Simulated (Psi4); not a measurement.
# Run report: CH6Al (charge −1), property calculation

System: CH6Al, charge −1.
Method: PBE/cc-pV(T+d)Z, RKS (Psi4 1.11).

The geometry comes from this level: GFN2-xTB.

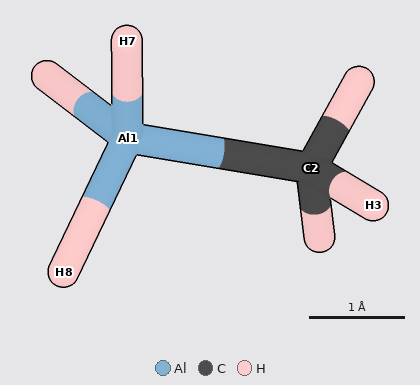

The structure as given in the input (stick view, seen at a tilt; atoms are numbered from 1 in the order of the input). Sticks mark near contacts. Bond lengths as drawn: Al–C 2.05 Å, Al–H 1.62 to 1.63 Å and C–H 1.10 Å.

## Input file (run.py)
```python
import psi4

psi4.set_memory('1600 MB')
psi4.set_num_threads(1)
psi4.core.set_output_file('psi4.out', False)

m = psi4.geometry("""
-1 1
Al    -0.002930     0.003230    -0.986600
C      0.001260    -0.004150     1.062630
H     -1.002810     0.060270     1.507470
H      0.563690     0.833970     1.501810
H      0.450090    -0.909220     1.499150
H      1.528860    -0.014950    -1.530090
H     -0.750450     1.341990    -1.520820
H     -0.787700    -1.311140    -1.533550
symmetry c1
""")

psi4.set_options({
    'basis': 'cc-pV(T+d)Z',
    'puream': True,
    'scf_type': 'df',
    'dft_radial_points': 99,
    'dft_spherical_points': 590,
})

E, wfn = psi4.energy('pbe', return_wfn=True)
psi4.oeprop(wfn, 'DIPOLE', 'QUADRUPOLE', 'MULLIKEN_CHARGES', 'LOWDIN_CHARGES', title='PBE')
print(f'pbe energy: {E:.10f} Eh')
for k, v in sorted(psi4.core.scalar_variables().items()):
    print(f'{k:45s} {v:18.10f}')
```

Command:
```bash
python run.py
```

## What the program printed
```
=> Loading Basis Set <=

    Name: CC-PV(T+D)Z
    Role: ORBITAL
    Keyword: BASIS

         ---------------------------------------------------------
                                   SCF
                              RKS Reference
                        1 Threads,   1525 MiB Core
         ---------------------------------------------------------

  ==> Geometry <==

    Molecular point group: c1
    Full point group: C1

    Geometry (in Angstrom), charge = -1, multiplicity = 1:

       Center              X                  Y                   Z               Mass
    ------------   -----------------  -----------------  -----------------  -----------------
         AL          -0.001547702623     0.002379925535    -0.676906042991    26.981538530000
         C            0.002642297377    -0.005000074465     1.372323957009    12.000000000000
         H           -1.001427702623     0.059419925535     1.817163957009     1.007825032230
         H            0.565072297377     0.833119925535     1.811503957009     1.007825032230
         H            0.451472297377    -0.910070074465     1.808843957009     1.007825032230
         H            1.530242297377    -0.015800074465    -1.220396042991     1.007825032230
         H           -0.749067702623     1.341139925535    -1.211126042991     1.007825032230
         H           -0.786317702623    -1.311990074465    -1.223856042991     1.007825032230

  Running in c1 symmetry.

  Rotational constants: A =      1.65727  B =      0.30950  C =      0.30946 [cm^-1]
  Rotational constants: A =  49683.62846  B =   9278.60640  C =   9277.45183 [MHz]
  Nuclear repulsion =   55.212214517697362

  Charge       = -1
  Multiplicity = 1
  Electrons    = 26
  Nalpha       = 13
  Nbeta        = 13

  ==> Algorithm <==

  SCF Algorithm Type is DF.
  DIIS enabled.
  MOM disabled.
  Fractional occupation disabled.
  Guess Type is SAD.
  Energy threshold   = 1.00e-06
  Density threshold  = 1.00e-06
  Integral threshold = 1.00e-12

  ==> Primary Basis <==

  Basis Set: CC-PV(T+D)Z
    Blend: CC-PV(T+D)Z
    Number of shells: 59
    Number of basis functions: 153
    Number of Cartesian functions: 170
    Spherical Harmonics?: true
    Max angular momentum: 3

  ==> DFT Potential <==

   => LibXC <=

    Version 7.1.2

   => Composite Functional: PBE <=

    PBE GGA Exchange-Correlation Functional

    Deriv               =              1
    GGA                 =           TRUE
    Meta                =          FALSE

    Exchange Hybrid     =          FALSE
    MP2 Hybrid          =          FALSE

   => Exchange Functionals <=

    1.0000     XC_GGA_X_PBE

   => Correlation Functionals <=

    1.0000     XC_GGA_C_PBE

   => LibXC Density Thresholds  <==

    XC_GGA_C_PBE:  1.00E-12
    XC_GGA_X_PBE:  1.00E-15

   => Molecular Quadrature <=

    Radial Scheme          =       TREUTLER
    Pruning Scheme         =           NONE
    Nuclear Scheme         =       TREUTLER

    Blocking Scheme        =         OCTREE
    BS radius alpha        =              1
    Pruning alpha          =              1
    Radial Points          =             99
    Spherical Points       =            590
    Total Points           =         446389
    Total Blocks           =           3227
    Max Points             =            256
    Max Functions          =            153
    Weights Tolerance      =       1.00E-15

   => Loading Basis Set <=

    Name: (CC-PV(T+D)Z AUX)
    Role: JKFIT
    Keyword: DF_BASIS_SCF

  ==> Integral Setup <==

  DFHelper Memory: AOs need 0.071 GiB; user supplied 0.071 GiB.
  SCF_SUBTYPE=INCORE selected. In-core MEM_DF algorithm will be used.
  Using in-core AOs.

  ==> MemDFJK: Density-Fitted J/K Matrices <==

    J tasked:                   Yes
    K tasked:                    No
    wK tasked:                   No
    Memory [MiB]:                73
    Algorithm:                 Core
    Schwarz Cutoff:           1E-12
    Mask sparsity (%):       1.1619
    Fitting Condition:        1E-10

   => Auxiliary Basis Set <=

  Basis Set: (CC-PV(T+D)Z AUX)
    Blend: CC-PVTZ-JKFIT
    Number of shells: 122
    Number of basis functions: 380
    Number of Cartesian functions: 451
    Spherical Harmonics?: true
    Max angular momentum: 4

  Cached 50.0% of DFT collocation blocks in 0.767 [GiB].

  Minimum eigenvalue in the overlap matrix is 1.7589335632E-03.
  Reciprocal condition number of the overlap matrix is 2.5672085900E-04.
    Using symmetric orthogonalization.

  ==> Pre-Iterations <==

  SCF Guess: Superposition of Atomic Densities via on-the-fly atomic UHF (no occupation information).

   -------------------------
    Irrep   Nso     Nmo
   -------------------------
     A        153     153
   -------------------------
    Total     153     153
   -------------------------

  ==> Iterations <==

                           Total Energy        Delta E     RMS |[F,P]|

   @DF-RKS iter SAD:  -283.27751448798614   -2.83278e+02   0.00000e+00
   @DF-RKS iter   1:  -283.46376329696477   -1.86249e-01   6.32737e-03 DIIS/ADIIS
   @DF-RKS iter   2:  -282.38183700618526    1.08193e+00   9.11081e-03 DIIS/ADIIS
   @DF-RKS iter   3:  -283.94410683120310   -1.56227e+00   1.37042e-03 DIIS/ADIIS
   @DF-RKS iter   4:  -283.97512834524196   -3.10215e-02   4.18914e-04 DIIS/ADIIS
   @DF-RKS iter   5:  -283.97845335083741   -3.32501e-03   7.70229e-05 DIIS
   @DF-RKS iter   6:  -283.97853303183916   -7.96810e-05   2.86710e-05 DIIS
   @DF-RKS iter   7:  -283.97854434204010   -1.13102e-05   3.37693e-06 DIIS
   @DF-RKS iter   8:  -283.97854449741277   -1.55373e-07   6.07906e-07 DIIS
  Energy and wave function converged.

  ==> Post-Iterations <==

   Electrons on quadrature grid:
      Ntotal   =   26.0000000827 ; deviation = 8.267e-08

    Orbital Energies [Eh]
    ---------------------

    Doubly Occupied:

       1A    -55.129548     2A     -9.669533     3A     -3.669741
       4A     -2.272021     5A     -2.272016     6A     -2.271692
       7A     -0.418378     8A     -0.156204     9A     -0.156065
      10A     -0.153069    11A     -0.036659    12A     -0.035501
      13A     -0.035425

    Virtual:

      14A      0.171456    15A      0.210710    16A      0.210789
      17A      0.223396    18A      0.254216    19A      0.254344
      20A      0.284930    21A      0.323208    22A      0.323288
      23A      0.333702    24A      0.341160    25A      0.341228
      26A      0.363217    27A      0.417462    28A      0.417861
      29A      0.463701    30A      0.490088    31A      0.490269
      32A      0.572990    33A      0.587009    34A      0.587139
      35A      0.615654    36A      0.643977    37A      0.663588
      38A      0.663833    39A      0.736950    40A      0.737104
      41A      0.772757    42A      0.800671    43A      0.860537
      44A      0.860674    45A      0.932294    46A      0.932820
      47A      0.940480    48A      0.942112    49A      0.942472
      50A      0.973172    51A      1.015535    52A      1.090191
      53A      1.090521    54A      1.132539    55A      1.182488
      56A      1.182577    57A      1.247917    58A      1.270940
      59A      1.271153    60A      1.289900    61A      1.290334
      62A      1.330405    63A      1.354140    64A      1.385215
      65A      1.385357    66A      1.393544    67A      1.484750
      68A      1.503761    69A      1.504414    70A      1.549248
      71A      1.549629    72A      1.647562    73A      1.648606
      74A      1.681791    75A      2.249316    76A      2.295802
      77A      2.296540    78A      2.336731    79A      2.378935
      80A      2.379052    81A      2.561375    82A      2.759389
      83A      2.799094    84A      2.799212    85A      2.870464
      86A      2.870994    87A      2.905515    88A      2.916926
      89A      2.969738    90A      2.969885    91A      3.094184
      92A      3.094753    93A      3.178079    94A      3.178881
      95A      3.227646    96A      3.227797    97A      3.329681
      98A      3.357031    99A      3.364690   100A      3.364850
     101A      3.404594   102A      3.450503   103A      3.454363
     104A      3.468022   105A      3.468086   106A      3.499479
     107A      3.499791   108A      3.551672   109A      3.604340
     110A      3.604935   111A      3.629370   112A      3.633384
     113A      3.634799   114A      3.643246   115A      3.678832
     116A      3.679013   117A      3.693125   118A      3.742388
     119A      3.743065   120A      3.914415   121A      3.915311
     122A      3.988615   123A      3.988761   124A      4.024128
     125A      4.034601   126A      4.047030   127A      4.093598
     128A      4.094012   129A      4.155626   130A      4.156421
     131A      4.257630   132A      4.276773   133A      4.277012
     134A      4.337807   135A      4.426150   136A      4.466227
     137A      4.467088   138A      4.601788   139A      4.695941
     140A      4.697371   141A      4.716819   142A      4.785278
     143A      4.786292   144A      5.004138   145A      5.016303
     146A      5.177570   147A      5.178208   148A      5.286284
     149A      5.400731   150A      5.401660   151A      5.973432
     152A      5.973740   153A     12.203915

    Final Occupation by Irrep:
              A
    DOCC [    13 ]
    NA   [    13 ]
    NB   [    13 ]

  @DF-RKS Final Energy:  -283.97854449741277

   => Energetics <=

    Nuclear Repulsion Energy =             55.2122145176973618
    One-Electron Energy =                -507.1623628623172522
    Two-Electron Energy =                 194.2259759384303379
    DFT Exchange-Correlation Energy =     -26.2543720912232104
    Empirical Dispersion Energy =           0.0000000000000000
    VV10 Nonlocal Energy =                  0.0000000000000000
    Total Energy =                       -283.9785444974127699

Computation Completed

Properties will be evaluated at   0.000000,   0.000000,   0.000000 [a0]

Properties computed using the SCF density matrix

 Multipole Moments:

 ------------------------------------------------------------------------------------
     Multipole            Electronic (a.u.)      Nuclear  (a.u.)        Total (a.u.)
 ------------------------------------------------------------------------------------

 L = 1.  Multiply by 2.5417464519 to convert [e a0] to [Debye]
 Dipole X            :         -0.0098924            0.0107855            0.0008931
 Dipole Y            :          0.0030199           -0.0061262           -0.0031064
 Dipole Z            :         -1.1448946            2.2984719            1.1535772
 Magnitude           :                                                    1.1535818

 ------------------------------------------------------------------------------------

	total time  =         23 seconds =       0.38 minutes

Properties will be evaluated at   0.000000,   0.000000,   0.000000 [a0]

Properties computed using the PBE density matrix

 Multipole Moments:

 ------------------------------------------------------------------------------------
     Multipole            Electronic (a.u.)      Nuclear  (a.u.)        Total (a.u.)
 ------------------------------------------------------------------------------------

 L = 1.  Multiply by 2.5417464519 to convert [e a0] to [Debye]
 Dipole X            :         -0.0098924            0.0107855            0.0008931
 Dipole Y            :          0.0030199           -0.0061262           -0.0031064
 Dipole Z            :         -1.1448946            2.2984719            1.1535772
 Magnitude           :                                                    1.1535818

 L = 2.  Multiply by 1.3450342976 to convert [e a0^2] to [Debye ang]
 Quadrupole XX       :        -41.9077617           18.0235351          -23.8842267
 Quadrupole XY       :         -0.0146508            0.0111707           -0.0034801
 Quadrupole XZ       :         -0.2136836            0.2069243           -0.0067593
 Quadrupole YY       :        -41.9033664           18.0206452          -23.8827212
 Quadrupole YZ       :          0.3271340           -0.3229395            0.0041944
 Quadrupole ZZ       :       -139.7361222          112.7236105          -27.0125117
 Traceless XX        :         32.6079883          -31.5657285            1.0422598
 Traceless YY        :         32.6123837          -31.5686184            1.0437653
 Traceless ZZ        :        -65.2203721           63.1343469           -2.0860252

 ------------------------------------------------------------------------------------
  Mulliken Charges: (a.u.)
   Center  Symbol    Alpha    Beta     Spin     Total
       1    AL     6.50701  6.50701  0.00000 -0.01403
       2     C     3.20078  3.20078  0.00000 -0.40157
       3     H     0.48476  0.48476  0.00000  0.03048
       4     H     0.48470  0.48470  0.00000  0.03060
       5     H     0.48477  0.48477  0.00000  0.03045
       6     H     0.61268  0.61268  0.00000 -0.22536
       7     H     0.61251  0.61251  0.00000 -0.22502
       8     H     0.61278  0.61278  0.00000 -0.22555

   Total alpha = 13.00000, Total beta = 13.00000, Total charge = -1.00000

  Lowdin Charges: (a.u.)
   Center  Symbol    Alpha    Beta     Spin     Total
       1    AL     6.64439  6.64439  0.00000 -0.28879
       2     C     3.02206  3.02206  0.00000 -0.04413
       3     H     0.52818  0.52818  0.00000 -0.05636
       4     H     0.52788  0.52788  0.00000 -0.05575
       5     H     0.52802  0.52802  0.00000 -0.05603
       6     H     0.58313  0.58313  0.00000 -0.16626
       7     H     0.58316  0.58316  0.00000 -0.16632
       8     H     0.58318  0.58318  0.00000 -0.16637

  Total alpha = 13.00000, Total beta = 13.00000, Total charge = -1.00000
```

## Standard output
```
pbe energy: -283.9785444974 Eh
CURRENT ENERGY                                   -283.9785444974
CURRENT REFERENCE ENERGY                         -283.9785444974
DD SOLVATION ENERGY                                 0.0000000000
DFT FUNCTIONAL TOTAL ENERGY                      -283.9785444974
DFT TOTAL ENERGY                                 -283.9785444974
DFT VV10 ENERGY                                     0.0000000000
DFT XC ENERGY                                     -26.2543720912
GRID ELECTRONS ALPHA                               13.0000000413
GRID ELECTRONS BETA                                13.0000000413
GRID ELECTRONS TOTAL                               26.0000000827
NUCLEAR REPULSION ENERGY                           55.2122145177
ONE-ELECTRON ENERGY                              -507.1623628623
PCM POLARIZATION ENERGY                             0.0000000000
PE ENERGY                                           0.0000000000
SCF ITERATION ENERGY                             -283.9785444974
SCF ITERATIONS                                      8.0000000000
SCF TOTAL ENERGY                                 -283.9785444974
TWO-ELECTRON ENERGY                               194.2259759384
XC GRID RADIAL POINTS                              99.0000000000
XC GRID SPHERICAL POINTS                          590.0000000000
XC GRID TOTAL POINTS                           446389.0000000000
```

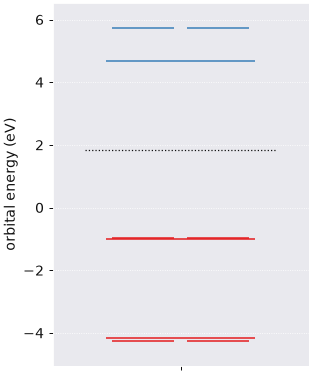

Orbital energies near the frontier; the dotted line parts filled from empty levels, and levels within 0.02 eV of each other stand side by side. Highest filled −0.96 eV, lowest empty 4.67 eV, 5.63 eV apart.

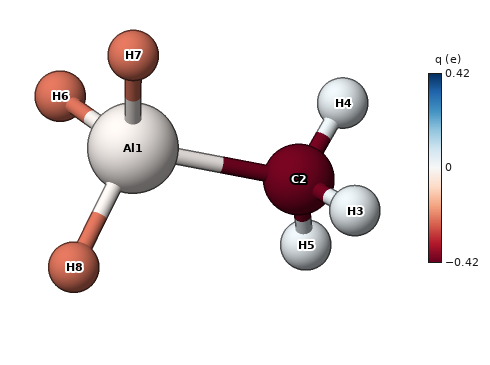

Mulliken charges, as the colour of each atom (ball-and-stick view, seen at a tilt; atoms are numbered from 1 in the order of the input). By element: Al −0.01, C −0.40 and H −0.23 to +0.03 e.

## Results in brief

| quantity | value |
| --- | --- |
| outcome | converged |
| total energy | −283.978544 hartree |
| basis functions | 153 |
| HOMO | −0.96 eV |
| LUMO | 4.67 eV |
| hardware | 1 thread of Intel Xeon (Sapphire Rapids), 64 GiB of memory available, shared host |
| wall time | 26 s |
| peak memory | 1.2 GiB |
